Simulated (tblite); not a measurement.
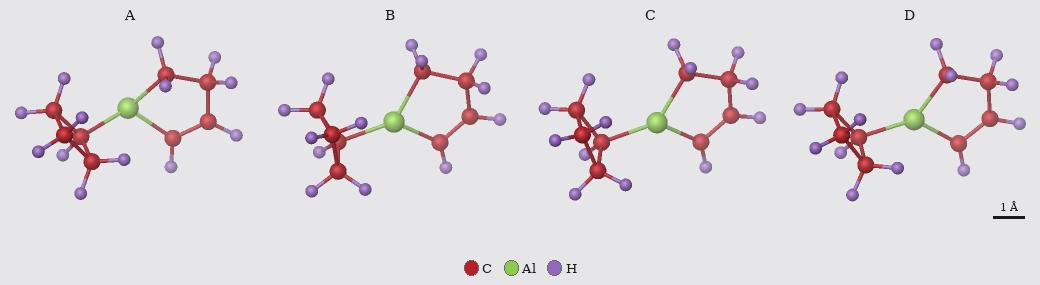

4 geometries from one relaxation of C8H13Al, in shuffled order. A ball-and-stick model, seen at a tilt.

These are results of GFN2-xTB geometry optimisation, gas phase in tblite, not measurements. 

> Put them in the order of the run, from the start to the converged end.

A, D, C, B. They are steps 0, 39, 93, 147, at +0.810 eV, +0.078 eV, +0.019 eV relative to the last. The largest move after the best rigid fit is that of an H atom, 1.18 Å. By element the largest moves are H 1.18 Å, Al 0.64 Å, C 0.56 Å. Among the contacts that change: Al–C 1.904 → 1.961 Å, C–C 1.512 → 1.551 Å, Al–C 1.975 → 2.002 Å, C–H 1.117 → 1.091 Å. Among the angles between lasting bonds that change: C–Al–C 120.4° → 136.0°, Al–C–H 108.3° → 121.1°, Al–C–H 125.8° → 137.2°. Among other motions, torsion angles change about C–C by about 45°, C–C by about 30°, C–C by about 25°. Over 147 geometry steps the energy falls by 0.810 eV.

The GFN2-xTB geometry optimisation behind this (22 atoms in its input) took 5.4 s of wall time on one thread of Intel Xeon at 2.5 GHz, with a peak memory of 0.18 GiB. The host was shared, so the time is rough.
